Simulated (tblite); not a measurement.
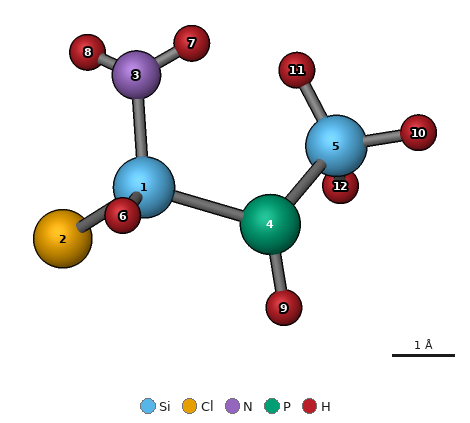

Figure 1. The input geometry (ball-and-stick view, seen at a tilt; atoms are numbered from 1 in the order of the input). Bond lengths as drawn: Cl–Si 2.12 Å, H–N 1.00 to 1.04 Å, H–P 1.37 Å, H–Si 1.39 to 1.43 Å, N–Si 1.83 Å and P–Si 2.18 Å.

# Geometry relaxation of Si$_{2}$PNH$_{7}$Cl (part 1 of 2)

Si$_{2}$PNH$_{7}$Cl, SMILES N[SiH](Cl)P[SiH3], computed with GFN2-xTB geometry optimisation, gas phase (tblite 0.8.0).

### The input
```
{"job": {"kind": "relax", "xc": "GFN2-xTB", "basis": "xTB"}, "charge": 0, "multiplicity": 1}
Si     0.254957     0.862523     1.225042
Cl     0.041843     2.908993     1.750682
N      1.681978     0.164257     2.130085
P      0.604684     0.684280    -0.921095
Si     2.681710     0.834907    -1.549888
H     -0.933992     0.135651     1.564184
H      2.379905    -0.349183     1.556987
H      2.021721     0.704936     2.902099
H     -0.322974     1.286231    -1.735514
H      2.953868    -0.165892    -2.538955
H      3.535965     0.653526    -0.465762
H      2.908037     2.123252    -2.127023
```

The first line tells a small driver script what to run in tblite; the rest is the geometry in Å.

Run on 1 CPU thread, shared host.

Launched with:
```bash
OMP_NUM_THREADS=1 python <driver script> task.json out
```

### The program's output
```
step      E/eV     max force
  0    -463.96280    2.541
  1    -464.21003    1.386
  2    -464.37587    1.256
  3    -464.44860    1.067
  4    -464.53690    0.937
  5    -464.59658    0.830
  6    -464.65562    0.721
  7    -464.69189    0.515
  8    -464.71841    0.305
  9    -464.72831    0.317
 10    -464.73653    0.267
 11    -464.74582    0.342
 12    -464.75585    0.323
 13    -464.76461    0.253
 14    -464.77121    0.230
 15    -464.77717    0.315
 16    -464.78402    0.360
 17    -464.79008    0.275
 18    -464.79448    0.170
 19    -464.79800    0.163
 20    -464.80170    0.201
 21    -464.80657    0.301
 22    -464.81232    0.300
 23    -464.81735    0.198
 24    -464.82121    0.158
 25    -464.82414    0.215
 26    -464.82742    0.210
 27    -464.83016    0.143
 28    -464.83227    0.127
 29    -464.83424    0.111
 30    -464.83613    0.134
 31    -464.83742    0.092
 32    -464.83826    0.070
 33    -464.83877    0.055
 34    -464.83924    0.067
 35    -464.83967    0.058
 36    -464.84011    0.064
 37    -464.84062    0.061
 38    -464.84109    0.056
 39    -464.84141    0.046
 40    -464.84165    0.048
 41    -464.84193    0.058
 42    -464.84241    0.076
 43    -464.84320    0.092
 44    -464.84422    0.105
 45    -464.84518    0.091
 46    -464.84593    0.081
 47    -464.84663    0.086
 48    -464.84763    0.084
 49    -464.84915    0.127
 50    -464.85139    0.167
 51    -464.85420    0.163
 52    -464.85721    0.161
 53    -464.85985    0.139
 54    -464.86048    0.275
 55    -464.86227    0.081
 56    -464.86322    0.118
 57    -464.86536    0.202
 58    -464.86835    0.311
 59    -464.87232    0.246
 60    -464.87594    0.176
 61    -464.87812    0.113
 62    -464.87971    0.094
 63    -464.88057    0.095
 64    -464.88209    0.123
 65    -464.88346    0.097
 66    -464.88479    0.177
 67    -464.88585    0.083
 68    -464.88683    0.092
 69    -464.88769    0.068
 70    -464.88829    0.053
 71    -464.88867    0.059
 72    -464.88895    0.042
 73    -464.88912    0.046
 74    -464.88935    0.035
 75    -464.88955    0.039
 76    -464.88985    0.048
 77    -464.89026    0.073
 78    -464.89087    0.088
 79    -464.89150    0.070
 80    -464.89189    0.035
 81    -464.89206    0.027
 82    -464.89219    0.029
 83    -464.89239    0.038
 84    -464.89274    0.059
 85    -464.89327    0.071
 86    -464.89383    0.064
 87    -464.89428    0.063
 88    -464.89459    0.060
 89    -464.89489    0.044
 90    -464.89522    0.039
 91    -464.89553    0.038
 92    -464.89581    0.047
 93    -464.89614    0.053
 94    -464.89656    0.054
 95    -464.89706    0.051
 96    -464.89748    0.041
 97    -464.89768    0.036
 98    -464.89788    0.027
 99    -464.89795    0.028
100    -464.89809    0.033
101    -464.89826    0.029
102    -464.89845    0.031
103    -464.89860    0.033
104    -464.89867    0.024
105    -464.89871    0.019
106    -464.89875    0.015
107    -464.89879    0.015
108    -464.89882    0.020
109    -464.89885    0.021
110    -464.89890    0.019
111    -464.89896    0.019
112    -464.89904    0.028
113    -464.89912    0.029
114    -464.89918    0.021
115    -464.89923    0.013
116    -464.89926    0.017
117    -464.89929    0.018
118    -464.89933    0.020
119    -464.89937    0.023
120    -464.89943    0.025
121    -464.89951    0.028
122    -464.89960    0.028
123    -464.89967    0.022
124    -464.89971    0.013
125    -464.89974    0.013
126    -464.89977    0.018
127    -464.89982    0.021
128    -464.89985    0.015
129    -464.89987    0.014
130    -464.89989    0.010
131    -464.89990    0.013
132    -464.89993    0.014
133    -464.89995    0.017
134    -464.89997    0.015
135    -464.89998    0.011
136    -464.89999    0.011
137    -464.90001    0.009
138    -464.90002    0.009
139    -464.90003    0.010
140    -464.90004    0.013
141    -464.90006    0.012
142    -464.90008    0.012
143    -464.90011    0.014
144    -464.90014    0.021
145    -464.90017    0.023
146    -464.90021    0.018
147    -464.90026    0.022
148    -464.90032    0.024
149    -464.90039    0.025
150    -464.90045    0.032
151    -464.90051    0.032
152    -464.90058    0.023
153    -464.90067    0.032
154    -464.90078    0.032
155    -464.90087    0.031
156    -464.90095    0.047
157    -464.90105    0.035
158    -464.90116    0.039
159    -464.90129    0.032
160    -464.90134    0.023
161    -464.90138    0.022
162    -464.90140    0.018
163    -464.90142    0.012
164    -464.90144    0.008
```

### Trajectory as extended XYZ (Å, eV, eV/Å), 29 frames, from step=0 to step=164
```
12
Properties=species:S:1:pos:R:3:forces:R:3 step=0 energy=-463.96280
Si    0.2550    0.8625    1.2250    1.8570   0.7190   1.4000
Cl    0.0418    2.9090    1.7507    0.0570  -0.9720  -0.0660
N     1.6820    0.1643    2.1301   -1.5750   0.1210  -1.9900
P     0.6047    0.6843   -0.9211   -0.5120  -1.2940  -0.4130
Si    2.6817    0.8349   -1.5499   -0.7370   0.5810  -1.0300
H    -0.9340    0.1357    1.5642   -0.3290  -0.1470   0.1700
H     2.3799   -0.3492    1.5570   -0.6630   0.8210   0.9290
H     2.0217    0.7049    2.9021    0.3850  -0.0620  -0.0700
H    -0.3230    1.2862   -1.7355    0.3970   0.3180   0.3810
H     2.9539   -0.1659   -2.5390   -0.0060  -0.5110  -0.4220
H     3.5360    0.6535   -0.4658    0.9180  -0.2560   1.4320
H     2.9080    2.1233   -2.1270    0.2080   0.6820  -0.3210
12
Properties=species:S:1:pos:R:3:forces:R:3 step=6 energy=-464.65562
Si    0.2759    0.9194    1.2114    0.6800  -0.2290  -0.0780
Cl    0.0505    2.8320    1.7729   -0.0250   0.2390   0.0200
N     1.6152    0.2339    2.0689   -0.0060   0.0990  -0.2230
P     0.5464    0.4063   -0.9525    0.1450   0.0990  -0.4520
Si    2.6718    0.8755   -1.5816   -0.3140  -0.0210  -0.1190
H    -0.8994    0.1757    1.5864   -0.4180  -0.1150   0.1880
H     2.3212   -0.3048    1.5948   -0.1580  -0.0480  -0.1180
H     2.0307    0.6691    2.8731   -0.1560   0.1420   0.1000
H    -0.2243    1.3667   -1.6343    0.4710  -0.1720   0.4530
H     2.9410   -0.1946   -2.5669   -0.0030   0.2640   0.1270
H     3.5419    0.6499   -0.4144   -0.0810   0.0900  -0.1030
H     2.9370    2.2144   -2.1670   -0.1350  -0.3480   0.2060
12
Properties=species:S:1:pos:R:3:forces:R:3 step=12 energy=-464.75585
Si    0.2954    0.8953    1.1850   -0.0630  -0.1840  -0.1450
Cl    0.0593    2.8160    1.7471    0.0110   0.1510  -0.0860
N     1.6428    0.2736    2.0316   -0.0260   0.0570  -0.0720
P     0.5636    0.3290   -0.9808   -0.2480  -0.0020   0.2070
Si    2.6271    0.8633   -1.5843    0.2880  -0.1200   0.0690
H    -0.9247    0.2095    1.6090   -0.0790   0.0080   0.0010
H     2.3016   -0.3275    1.5771    0.1340  -0.0990   0.0510
H     1.9885    0.6860    2.8768    0.0710  -0.0260   0.0760
H    -0.1086    1.3955   -1.5284    0.0130   0.0810  -0.0110
H     2.9513   -0.1586   -2.5776    0.0420  -0.0050  -0.0820
H     3.5146    0.6762   -0.4298   -0.0050   0.0130   0.0000
H     2.8968    2.1850   -2.1347   -0.1380   0.1250  -0.0070
12
Properties=species:S:1:pos:R:3:forces:R:3 step=18 energy=-464.79448
Si    0.2803    0.8538    1.1836   -0.0250   0.0870  -0.0080
Cl    0.0790    2.8230    1.6582    0.0290  -0.1410  -0.0890
N     1.6968    0.3220    1.9790    0.0390   0.0920   0.0190
P     0.5369    0.3026   -0.9754    0.0980   0.0100  -0.0680
Si    2.6397    0.8227   -1.5720   -0.0700   0.0480   0.0610
H    -0.9816    0.2353    1.6242    0.1400   0.0240  -0.0100
H     2.3235   -0.3714    1.6119   -0.0910  -0.0250   0.0400
H     1.9695    0.6676    2.8811    0.0090  -0.0710   0.0570
H    -0.0351    1.4504   -1.4679   -0.0630   0.0390  -0.0500
H     2.9848   -0.1396   -2.6253   -0.0010   0.0360   0.0950
H     3.5274    0.6923   -0.4103    0.0070  -0.0490  -0.0820
H     2.7864    2.1846   -2.0963   -0.0710  -0.0490   0.0340
12
Properties=species:S:1:pos:R:3:forces:R:3 step=24 energy=-464.82121
Si    0.3013    0.8462    1.1630    0.0700   0.0650   0.1240
Cl    0.0976    2.8070    1.5768   -0.0090   0.1360  -0.0080
N     1.7474    0.3875    1.9627    0.0640   0.0260  -0.0790
P     0.5263    0.3134   -0.9958   -0.0180  -0.0570  -0.0770
Si    2.6329    0.8259   -1.5470   -0.1090   0.0460  -0.0440
H    -0.9477    0.2390    1.6291    0.0170  -0.0740   0.0090
H     2.2771   -0.4058    1.6546    0.0080  -0.1540  -0.0330
H     1.9630    0.6192    2.9162   -0.1290   0.0420   0.0490
H    -0.0406    1.4769   -1.4759    0.0170  -0.0550   0.0260
H     2.9990   -0.1194   -2.5970    0.0060  -0.0700  -0.0660
H     3.5523    0.6675   -0.4272    0.0440   0.0080   0.0960
H     2.6991    2.1862   -2.0688    0.0390   0.0870   0.0020
12
Properties=species:S:1:pos:R:3:forces:R:3 step=30 energy=-464.83613
Si    0.3272    0.8687    1.1662    0.0510  -0.0640  -0.1070
Cl    0.1037    2.8332    1.5491    0.0180   0.0470   0.0070
N     1.7901    0.4093    1.9465   -0.0940   0.0660  -0.0670
P     0.5215    0.3049   -0.9983    0.0040   0.0200   0.0750
Si    2.6217    0.8386   -1.5477    0.0280  -0.0020  -0.0420
H    -0.9002    0.2181    1.6329   -0.0090   0.0010   0.0420
H     2.2402   -0.4475    1.6729    0.0050  -0.0210   0.0720
H     1.9179    0.6039    2.9258    0.0260  -0.0510   0.0050
H    -0.0517    1.4631   -1.4807   -0.0060  -0.0390   0.0100
H     2.9952   -0.1214   -2.5881   -0.0190   0.0190  -0.0520
H     3.5492    0.6641   -0.4305   -0.0270   0.0410   0.0410
H     2.6930    2.2085   -2.0572    0.0250  -0.0170   0.0160
12
Properties=species:S:1:pos:R:3:forces:R:3 step=36 energy=-464.84011
Si    0.3301    0.8730    1.1559    0.0250  -0.0170   0.0260
Cl    0.1122    2.8397    1.5459    0.0180   0.0020  -0.0170
N     1.7911    0.4150    1.9395    0.0090  -0.0170   0.0250
P     0.5283    0.2975   -0.9962    0.0120  -0.0460   0.0150
Si    2.6241    0.8396   -1.5550    0.0470   0.0000   0.0050
H    -0.8875    0.2192    1.6441   -0.0280   0.0130   0.0100
H     2.2272   -0.4565    1.6898   -0.0080  -0.0220  -0.0140
H     1.9078    0.5952    2.9232   -0.0070   0.0250   0.0190
H    -0.0549    1.4464   -1.4767   -0.0400   0.0240  -0.0440
H     2.9874   -0.1160   -2.6054   -0.0050   0.0390  -0.0040
H     3.5358    0.6778   -0.4206   -0.0260   0.0060  -0.0190
H     2.7061    2.2126   -2.0537    0.0020  -0.0080  -0.0030
12
Properties=species:S:1:pos:R:3:forces:R:3 step=42 energy=-464.84241
Si    0.3357    0.8683    1.1589   -0.0500   0.0360   0.0090
Cl    0.1303    2.8418    1.5328    0.0200  -0.0160  -0.0130
N     1.7923    0.4081    1.9488    0.0150  -0.0480   0.0270
P     0.5336    0.2904   -0.9945   -0.0030   0.0190  -0.0280
Si    2.6291    0.8447   -1.5585   -0.0350  -0.0060   0.0320
H    -0.8921    0.2316    1.6543    0.0280   0.0270  -0.0200
H     2.2174   -0.4714    1.7023   -0.0120   0.0270   0.0370
H     1.9060    0.5969    2.9326    0.0030  -0.0120  -0.0410
H    -0.0719    1.4272   -1.4931    0.0300  -0.0640   0.0300
H     2.9853   -0.0953   -2.6238    0.0160   0.0090   0.0100
H     3.5273    0.6854   -0.4137   -0.0050  -0.0140  -0.0370
H     2.7147    2.2158   -2.0551   -0.0060   0.0430  -0.0060
12
Properties=species:S:1:pos:R:3:forces:R:3 step=48 energy=-464.84763
Si    0.3513    0.8679    1.1578    0.0460  -0.0070  -0.0490
Cl    0.2040    2.8548    1.4668    0.0240   0.0320   0.0120
N     1.7920    0.3813    1.9678   -0.0760   0.0110  -0.0240
P     0.5449    0.2452   -0.9881    0.0410  -0.0320   0.0380
Si    2.6132    0.8739   -1.5627    0.0190   0.0280  -0.0600
H    -0.8923    0.2853    1.6700   -0.0210  -0.0050  -0.0160
H     2.1794   -0.5249    1.7686    0.0100  -0.0480  -0.0470
H     1.8945    0.5906    2.9468    0.0110   0.0450   0.0550
H    -0.0893    1.3500   -1.5093   -0.0490   0.0160   0.0100
H     2.9977   -0.0211   -2.6542   -0.0050  -0.0420  -0.0220
H     3.5083    0.6872   -0.4265    0.0590  -0.0020   0.0430
H     2.7040    2.2534   -2.0461   -0.0590   0.0030   0.0600
12
Properties=species:S:1:pos:R:3:forces:R:3 step=54 energy=-464.86048
Si    0.3905    0.8677    1.1323    0.0390  -0.0230   0.0530
Cl    0.4036    2.8753    1.3156    0.0290   0.0730   0.0400
N     1.7490    0.3027    2.0214   -0.0260   0.2650   0.0720
P     0.6093    0.1455   -0.9735   -0.0660  -0.0680   0.0240
Si    2.6129    0.9293   -1.5864    0.0310  -0.0870   0.0890
H    -0.9042    0.4305    1.6595   -0.0580  -0.0170  -0.0560
H     2.0830   -0.6312    1.8845    0.0500  -0.1730  -0.0130
H     1.8851    0.6060    2.9744   -0.0110  -0.0660  -0.1030
H    -0.1443    1.1733   -1.4986    0.0080  -0.0230  -0.0520
H     3.0294    0.1098   -2.7286   -0.0400   0.0530  -0.0010
H     3.5210    0.6894   -0.4615    0.0210   0.0610  -0.0610
H     2.5724    2.3451   -1.9482    0.0230   0.0060   0.0090
12
Properties=species:S:1:pos:R:3:forces:R:3 step=60 energy=-464.87594
Si    0.4140    0.8874    1.1247   -0.0770   0.0470  -0.0360
Cl    0.5724    2.8996    1.2627   -0.0150  -0.0450   0.0200
N     1.7177    0.2710    2.0512    0.1160  -0.1110  -0.0720
P     0.6354    0.0468   -0.9371    0.0640   0.0300   0.0100
Si    2.5924    0.9374   -1.5690   -0.0160   0.1570  -0.0410
H    -0.9311    0.5339    1.5897   -0.0110   0.0390   0.0170
H     2.0035   -0.6900    1.9485   -0.0490   0.0890   0.0160
H     1.8898    0.6073    2.9823   -0.0080   0.0000   0.0660
H    -0.1740    1.0038   -1.5194    0.0500  -0.0480  -0.0160
H     3.0101    0.2344   -2.7809   -0.0380  -0.0380  -0.0300
H     3.5775    0.7367   -0.5105    0.0180  -0.0550   0.0510
H     2.5000    2.3751   -1.8514   -0.0340  -0.0650   0.0140
12
Properties=species:S:1:pos:R:3:forces:R:3 step=66 energy=-464.88479
Si    0.4524    0.9017    1.1066    0.0260  -0.0130  -0.0230
Cl    0.7464    2.8985    1.1818   -0.0140   0.0280   0.0290
N     1.7073    0.2352    2.0740   -0.0560   0.1680   0.0020
P     0.7067   -0.0381   -0.9075    0.0610  -0.0240   0.0580
Si    2.5822    0.9883   -1.5750   -0.0150   0.0140  -0.0340
H    -0.9203    0.6711    1.5591   -0.0480   0.0050   0.0130
H     1.8747   -0.7525    2.0406    0.0390  -0.1660  -0.0170
H     1.8653    0.5933    3.0020    0.0000  -0.0040   0.0070
H    -0.1891    0.7975   -1.5398    0.0230   0.0250  -0.0260
H     2.9754    0.3653   -2.8389   -0.0290  -0.0090  -0.0160
H     3.5944    0.7538   -0.5497    0.0380  -0.0380   0.0250
H     2.4123    2.4293   -1.7621   -0.0250   0.0150  -0.0160
```

The GFN2-xTB geometry optimisation behind this (12 atoms in its input) needed 4.2 s on one thread of Arm Neoverse V2. The machine was shared, so the time is rough.
